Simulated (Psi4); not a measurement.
# Single-point calculation, with input and output: F$_{2}$ (charge −1)

The run: single-point calculation of F$_{2}$, charge −1, multiplicity 2. Method and program: MP2/6-311+G**, UHF (Psi4 1.11).

The geometry is that of the parent species in another charge or spin state. The geometry comes from this level: PBE0-D4/def2-TZVP.

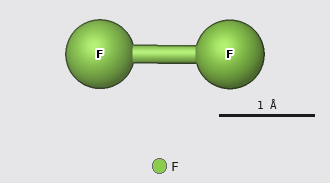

Figure 1. The input geometry (ball-and-stick view, seen on its broad side).

Key numbers:

```json
{"quantity": "outcome", "value": "converged"}
{"quantity": "total energy", "value": "−199.149060 hartree"}
{"quantity": "SCF energy", "value": "−198.723013 hartree"}
{"quantity": "MP2 energy", "value": "−199.149060 hartree"}
{"quantity": "correlation energy", "value": "−0.426047 hartree"}
{"quantity": "basis functions", "value": "44"}
{"quantity": "⟨S²⟩", "value": "0.761"}
{"quantity": "hardware", "value": "1 thread of AMD EPYC (Zen 3), 24 GiB of memory available, shared host"}
{"quantity": "wall time", "value": "2 s"}
{"quantity": "peak memory", "value": "0.2 GiB"}
```

Input (f2.py):
```python
import psi4

psi4.set_memory(1600000000)
psi4.set_num_threads(1)
psi4.set_output_file('psi4.out', False)

geom = psi4.geometry("""
-1 2
F     -0.583900     0.212400    -0.295000
F      0.583900    -0.212400     0.295000
symmetry c1
""")

options = {'basis': '6-311+G**', 'reference': 'uhf', 'puream': True, 'scf_type': 'pk', 'num_frozen_docc': 2, 'mp2_type': 'conv', 'maxiter': 100}
psi4.set_options(options)

e = psi4.energy("mp2")
print(f'total energy {e:.8f} hartree = {e * 27.211386:.5f} eV')
for k, v in sorted(psi4.core.scalar_variables().items()):
    print(f'{k:45s} {v:18.10f}')
```

Launched with:
```bash
python f2.py
```

What the program printed:
```
Psi4 1.11 release

   => Loading Basis Set <=

    Name: 6-311+G**
    Role: ORBITAL
    Keyword: BASIS

         ---------------------------------------------------------
                                   SCF
                              UHF Reference
                        1 Threads,   1525 MiB Core
         ---------------------------------------------------------

  ==> Geometry <==

    Molecular point group: c1
    Full point group: D_inf_h

    Geometry (in Angstrom), charge = -1, multiplicity = 2:

       Center              X                  Y                   Z               Mass
    ------------   -----------------  -----------------  -----------------  -----------------
         F           -0.687806637072     0.000000000000     0.000000000000    18.998403162730
         F            0.687806637072    -0.000000000000     0.000000000000    18.998403162730

  Running in c1 symmetry.

  Rotational constants: A = ************  B =      0.93781  C =      0.93781 [cm^-1]
  Rotational constants: A = ************  B =  28114.95415  C =  28114.95415 [MHz]
  Nuclear repulsion =   31.159450748216873

  Charge       = -1
  Multiplicity = 2
  Electrons    = 19
  Nalpha       = 10
  Nbeta        = 9

  ==> Algorithm <==

  SCF Algorithm Type is PK.
  DIIS enabled.
  MOM disabled.
  Fractional occupation disabled.
  Guess Type is SAD.
  Energy threshold   = 1.00e-08
  Density threshold  = 1.00e-08
  Integral threshold = 1.00e-12

  ==> Primary Basis <==

  Basis Set: 6-311+G**
    Blend: 6-311+G**
    Number of shells: 20
    Number of basis functions: 44
    Number of Cartesian functions: 46
    Spherical Harmonics?: true
    Max angular momentum: 2

  ==> Integral Setup <==

  Using in-core PK algorithm.
   Calculation information:
      Number of atoms:                   2
      Number of AO shells:              20
      Number of primitives:             38
      Number of atomic orbitals:        46
      Number of basis functions:        44

      Integral cutoff                 1.00e-12
      Number of threads:                 1

  Performing in-core PK
  Using 981090 doubles for integral storage.
  We computed 22071 shell quartets total.
  Whereas there are 22155 unique shell quartets.

  ==> DiskJK: Disk-Based J/K Matrices <==

    J tasked:                  Yes
    K tasked:                  Yes
    wK tasked:                  No
    Memory [MiB]:             1144
    Schwarz Cutoff:          1E-12

  Minimum eigenvalue in the overlap matrix is 3.0832634342E-03.
  Reciprocal condition number of the overlap matrix is 7.4401565234E-04.
    Using symmetric orthogonalization.

  ==> Pre-Iterations <==

  SCF Guess: Superposition of Atomic Densities via on-the-fly atomic UHF (no occupation information).

   -------------------------
    Irrep   Nso     Nmo
   -------------------------
     A         44      44
   -------------------------
    Total      44      44
   -------------------------

  ==> Iterations <==

                        Total Energy        Delta E     RMS |[F,P]|

   @UHF iter SAD:  -198.19743341936515   -1.98197e+02   0.00000e+00
   @UHF iter   1:  -198.65704404720049   -4.59611e-01   9.59464e-03 ADIIS/DIIS
   @UHF iter   2:  -198.70409147933734   -4.70474e-02   6.12508e-03 ADIIS/DIIS
   @UHF iter   3:  -198.72235827189840   -1.82668e-02   7.10543e-04 ADIIS/DIIS
   @UHF iter   4:  -198.72289511680179   -5.36845e-04   2.08716e-04 ADIIS/DIIS
   @UHF iter   5:  -198.72298267924629   -8.75624e-05   9.56326e-05 DIIS
   @UHF iter   6:  -198.72301016461591   -2.74854e-05   2.83275e-05 DIIS
   @UHF iter   7:  -198.72301300026416   -2.83565e-06   4.48545e-06 DIIS
   @UHF iter   8:  -198.72301305826508   -5.80009e-08   9.58290e-07 DIIS
   @UHF iter   9:  -198.72301306032466   -2.05958e-09   2.94447e-07 DIIS
   @UHF iter  10:  -198.72301306057346   -2.48804e-10   5.56052e-08 DIIS
   @UHF iter  11:  -198.72301306058009   -6.62226e-12   1.08807e-08 DIIS
   @UHF iter  12:  -198.72301306058043   -3.41061e-13   2.26834e-09 DIIS
  Energy and wave function converged.

  ==> Post-Iterations <==

   @Spin Contamination Metric:   1.101729388E-02
   @S^2 Expected:                7.500000000E-01
   @S^2 Observed:                7.610172939E-01
   @S   Expected:                5.000000000E-01
   @S   Observed:                5.000000000E-01

    Orbital Energies [Eh]
    ---------------------

    Alpha Occupied:

       1A    -25.941045     2A    -25.940950     3A     -1.400387
       4A     -1.115728     5A     -0.514332     6A     -0.392686
       7A     -0.392686     8A     -0.232941     9A     -0.232941
      10A     -0.087344

    Alpha Virtual:

      11A      0.478209    12A      0.485641    13A      0.535218
      14A      0.535218    15A      0.592141    16A      0.592141
      17A      0.626138    18A      0.784634    19A      1.771621
      20A      1.802099    21A      1.802099    22A      1.913258
      23A      1.913258    24A      1.930524    25A      2.280272
      26A      2.532508    27A      4.091579    28A      4.326358
      29A      4.326358    30A      4.538965    31A      4.538965
      32A      4.590563    33A      4.590563    34A      4.809739
      35A      4.809739    36A      5.541395    37A      7.040623
      38A      7.211636    39A      7.211636    40A      7.285828
      41A      7.285828    42A      7.648470    43A     69.061531
      44A     69.111722

    Beta Occupied:

       1A    -25.902803     2A    -25.902570     3A     -1.282364
       4A     -1.011977     5A     -0.355482     6A     -0.355482
       7A     -0.275385     8A     -0.188706     9A     -0.188706

    Beta Virtual:

      10A      0.436188    11A      0.486946    12A      0.539604
      13A      0.539604    14A      0.597677    15A      0.597677
      16A      0.633907    17A      0.697019    18A      0.786337
      19A      1.817132    20A      1.817132    21A      1.853266
      22A      1.932366    23A      1.932366    24A      1.976238
      25A      2.361648    26A      2.572080    27A      4.176978
      28A      4.393331    29A      4.393331    30A      4.558839
      31A      4.558839    32A      4.611154    33A      4.611154
      34A      4.889020    35A      4.889020    36A      5.630298
      37A      7.138239    38A      7.231418    39A      7.231418
      40A      7.307147    41A      7.307147    42A      7.743075
      43A     69.085676    44A     69.135842

    Final Occupation by Irrep:
              A
    DOCC [     9 ]
    SOCC [     1 ]
    NA   [    10 ]
    NB   [     9 ]

  @UHF Final Energy:  -198.72301306058043

   => Energetics <=

    Nuclear Repulsion Energy =             31.1594507482168730
    One-Electron Energy =                -348.0504136924255363
    Two-Electron Energy =                 118.1679498836282107
    Total Energy =                       -198.7230130605804277

  UHF NO Occupations:
  HONO-2 :    8  A 1.9995321
  HONO-1 :    9  A 1.9968685
  HONO-0 :   10  A 1.0000000
  LUNO+0 :   11  A 0.0031315
  LUNO+1 :   12  A 0.0004679
  LUNO+2 :   13  A 0.0004679
  LUNO+3 :   14  A 0.0004195

Computation Completed

Properties will be evaluated at   0.000000,   0.000000,   0.000000 [a0]

Properties computed using the SCF density matrix

 Multipole Moments:

 ------------------------------------------------------------------------------------
     Multipole            Electronic (a.u.)      Nuclear  (a.u.)        Total (a.u.)
 ------------------------------------------------------------------------------------

 L = 1.  Multiply by 2.5417464519 to convert [e a0] to [Debye]
 Dipole X            :         -0.0000000            0.0000000           -0.0000000
 Dipole Y            :         -0.0000000            0.0000000           -0.0000000
 Dipole Z            :          0.0000000            0.0000000            0.0000000
 Magnitude           :                                                    0.0000000

 ------------------------------------------------------------------------------------

	total time  =          1 seconds =       0.02 minutes
 MINTS: Wrapper to libmints.

   Calculation information:
      Number of threads:                 1
      Number of atoms:                   2
      Number of AO shells:              20
      Number of SO shells:              20
      Number of primitives:             38
      Number of atomic orbitals:        46
      Number of basis functions:        44

      Number of irreps:                  1
      Integral cutoff                 1.00e-12
      Number of functions per irrep: [  44 ]

 OEINTS: Overlap, kinetic, potential, dipole, and quadrupole integrals
         stored in file 35.

      Computing two-electron integrals...done
      Computed 125883 non-zero two-electron integrals.
        Stored in file 33.

  Module OCC Options:
  ----------------------------------------------------------------------------
  ACTIVE                        => (empty)
  BASIS_RELATIVISTIC            => (empty)
  BENCH                         => (empty)
  CACHELEVEL                    => (empty)
  CCL_ENERGY                    => (empty)
  CC_MAXITER                    => (empty)
  CC_TYPE                       => (empty)
  CEPA_OS_SCALE                 => (empty)
  CEPA_SOS_SCALE                => (empty)
  CEPA_SS_SCALE                 => (empty)
  CEPA_TYPE                     => (empty)
  CI_TYPE                       => (empty)
  CUBEPROP_BASIS_FUNCTIONS      => (empty)
  CUBEPROP_FILEPATH             => (empty)
  CUBEPROP_ISOCONTOUR_THRESHOLD => (empty)
  CUBEPROP_ORBITALS             => (empty)
  CUBEPROP_TASKS                => (empty)
  CUBIC_BASIS_TOLERANCE         => (empty)
  CUBIC_BLOCK_MAX_POINTS        => (empty)
  CUBIC_GRID_OVERAGE            => (empty)
  CUBIC_GRID_SPACING            => (empty)
  CUTOFF                        => (empty)
  DDX                           => (empty)
  DEBUG                         => (empty)
  DERTYPE                       => (empty)
  DF_BASIS_CC                   => (empty)
  DIE_IF_NOT_CONVERGED          => (empty)
  DIIS_MAX_VECS                 => (empty)
  DIIS_MIN_VECS                 => (empty)
  DKH_ORDER                     => (empty)
  DOCC                          => (empty)
  DO_DIIS                       => (empty)
  DO_LEVEL_SHIFT                => (empty)
  DO_SCS                        => (empty)
  DO_SOS                        => (empty)
  E3_SCALE                      => (empty)
  EA_POLES                      => (empty)
  EKT_EA                        => (empty)
  EKT_IP                        => (empty)
  EP_EA_POLES                   => (empty)
  EP_IP_POLES                   => (empty)
  EP_MAXITER                    => (empty)
  EXTERNAL_POTENTIAL_SYMMETRY   => (empty)
  E_CONVERGENCE                 => 1e-06           !
  FREEZE_CORE                   => (empty)
  FREEZE_CORE_POLICY            => (empty)
  FROZEN_DOCC                   => (empty)
  FROZEN_UOCC                   => (empty)
  INTEGRAL_PACKAGE              => (empty)
  IP_POLES                      => (empty)
  LEVEL_SHIFT                   => (empty)
  LITERAL_CFOUR                 => (empty)
  LS_THC_BASIS_TOLERANCE        => (empty)
  LS_THC_DF                     => (empty)
  LS_THC_PRUNING_SCHEME         => (empty)
  LS_THC_RADIAL_POINTS          => (empty)
  LS_THC_SPHERICAL_POINTS       => (empty)
  LS_THC_S_EPSILON              => (empty)
  LS_THC_WEIGHTS_TOLERANCE      => (empty)
  MAT_NUM_COLUMN_PRINT          => (empty)
  MAX_MOGRAD_CONVERGENCE        => (empty)
  MAX_RADIAL_MOMENT             => (empty)
  MBIS_D_CONVERGENCE            => (empty)
  MBIS_MAXITER                  => (empty)
  MBIS_PRUNING_SCHEME           => (empty)
  MBIS_RADIAL_POINTS            => (empty)
  MBIS_SPHERICAL_POINTS         => (empty)
  MOGRAD_DAMPING                => (empty)
  MOLDEN_WITH_VIRTUAL           => (empty)
  MO_MAXITER                    => (empty)
  MO_READ                       => (empty)
  MO_STEP_MAX                   => (empty)
  MO_WRITE                      => (empty)
  MP2_OS_SCALE                  => (empty)
  MP2_SOS_SCALE                 => (empty)
  MP2_SOS_SCALE2                => (empty)
  MP2_SS_SCALE                  => (empty)
  MP2_TYPE                      => CONV            !
  MP_TYPE                       => (empty)
  NAT_ORBS                      => (empty)
  NUM_FROZEN_DOCC               => 2               !
  NUM_FROZEN_UOCC               => (empty)
  NUM_GPUS                      => (empty)
  OCC_ORBS_PRINT                => (empty)
  OEPROP                        => (empty)
  OPT_METHOD                    => (empty)
  ORBITAL_OPTIMIZER_PACKAGE     => (empty)
  ORB_OPT                       => FALSE           !
  ORB_RESP_SOLVER               => (empty)
  ORTH_TYPE                     => (empty)
  OS_SCALE                      => (empty)
  PARENT_SYMMETRY               => (empty)
  PCG_BETA_TYPE                 => (empty)
  PCG_CONVERGENCE               => (empty)
  PCG_MAXITER                   => (empty)
  PCM                           => (empty)
  PE                            => (empty)
  PRINT                         => (empty)
  PRINT_NOONS                   => (empty)
  PROPERTIES                    => (empty)
  PROPERTIES_ORIGIN             => (empty)
  PUREAM                        => TRUE            !
  QC_MODULE                     => (empty)
  RAS1                          => (empty)
  RAS2                          => (empty)
  RAS3                          => (empty)
  RAS4                          => (empty)
  RELATIVISTIC                  => (empty)
  RELAXED                       => (empty)
  REMP_A                        => (empty)
  RESTRICTED_DOCC               => (empty)
  RESTRICTED_UOCC               => (empty)
  RMS_MOGRAD_CONVERGENCE        => (empty)
  R_CONVERGENCE                 => (empty)
  SCF_TYPE                      => PK              !
  SCREENING                     => (empty)
  SCS_TYPE                      => (empty)
  SOCC                          => (empty)
  SOS_TYPE                      => (empty)
  SPIN_SCALE_TYPE               => NONE            !
  SS_SCALE                      => (empty)
  SYMMETRIZE                    => (empty)
  TPDM_ABCD_TYPE                => (empty)
  WFN                           => (empty)
  WFN_TYPE                      => OMP2            !
  WRITER_FILE_LABEL             => (empty)
  ZORA_BASIS_TOLERANCE          => (empty)
  ZORA_NR_DEBUG                 => (empty)
  ZORA_PRUNING_SCHEME           => (empty)
  ZORA_RADIAL_POINTS            => (empty)
  ZORA_SPHERICAL_POINTS         => (empty)

 ==============================================================================
 ==============================================================================
 ==============================================================================

                             MP2

 ==============================================================================
 ==============================================================================
 ==============================================================================

	MO spaces per irreps...

	IRREP   FC   AOCC  BOCC  AVIR    BVIR  FV
	==========================================
	   A     2     8     7    34     35     0
	==========================================

	Computing MP2 energy using SCF MOs (Canonical MP2)...
	==============================================================================
	Nuclear Repulsion Energy (a.u.)    :    31.15945074821687
	SCF Energy (a.u.)                  :  -198.72301306058043
	REF Energy (a.u.)                  :  -198.72301306058043
	Alpha-Alpha Contribution (a.u.)    :    -0.06159119738576
	Alpha-Beta Contribution (a.u.)     :    -0.30576760733758
	Beta-Beta Contribution (a.u.)      :    -0.05868775025879
	Scaled_SS Correlation Energy (a.u.):    -0.04009298254818
	Scaled_OS Correlation Energy (a.u.):    -0.36692112880509
	SCS-MP2 Total Energy (a.u.)        :  -199.13002717193370
	SOS-MP2 Total Energy (a.u.)        :  -199.12051095011927
	SCSN-MP2 Total Energy (a.u.)       :  -198.93470400843481
	SCS-MP2-VDW Total Energy (a.u.)    :  -199.17453507179482
	SOS-PI-MP2 Total Energy (a.u.)     :  -199.15108771085303
	MP2 Correlation Energy (a.u.)      :    -0.42604655498212
	MP2 Total Energy (a.u.)            :  -199.14905961556255
	==============================================================================

	total time  =          0 seconds =       0.00 minutes
```

Standard output:
```
total energy -199.14905962 hartree = -5419.12193 eV
CURRENT CORRELATION ENERGY                         -0.4260465550
CURRENT ENERGY                                   -199.1490596156
CURRENT REFERENCE ENERGY                         -198.7230130606
DD SOLVATION ENERGY                                 0.0000000000
HF KINETIC ENERGY                                 199.7343338364
HF POTENTIAL ENERGY                              -398.4573468970
HF TOTAL ENERGY                                  -198.7230130606
HF VIRIAL RATIO                                     1.9949366703
MP2 CORRELATION ENERGY                             -0.4260465550
MP2 DOUBLES ENERGY                                 -0.4260465550
MP2 OPPOSITE-SPIN CORRELATION ENERGY               -0.3057676073
MP2 SAME-SPIN CORRELATION ENERGY                   -0.1202789476
MP2 SINGLES ENERGY                                  0.0000000000
MP2 TOTAL ENERGY                                 -199.1490596156
NUCLEAR REPULSION ENERGY                           31.1594507482
ONE-ELECTRON ENERGY                              -348.0504136924
PCM POLARIZATION ENERGY                             0.0000000000
PE ENERGY                                           0.0000000000
SCF ITERATION ENERGY                             -198.7230130606
SCF ITERATIONS                                     12.0000000000
SCF TOTAL ENERGY                                 -198.7230130606
SCS(N)-MP2 CORRELATION ENERGY                      -0.2116909479
SCS(N)-MP2 TOTAL ENERGY                          -198.9347040084
SCS-MP2 CORRELATION ENERGY                         -0.4070141114
SCS-MP2 TOTAL ENERGY                             -199.1300271719
SCS-MP2-VDW CORRELATION ENERGY                     -0.4515220112
SCS-MP2-VDW TOTAL ENERGY                         -199.1745350718
SOS-MP2 CORRELATION ENERGY                         -0.3974978895
SOS-MP2 TOTAL ENERGY                             -199.1205109501
SOS-PI-MP2 CORRELATION ENERGY                      -0.4280746503
SOS-PI-MP2 TOTAL ENERGY                          -199.1510877109
TWO-ELECTRON ENERGY                               118.1679498836
```
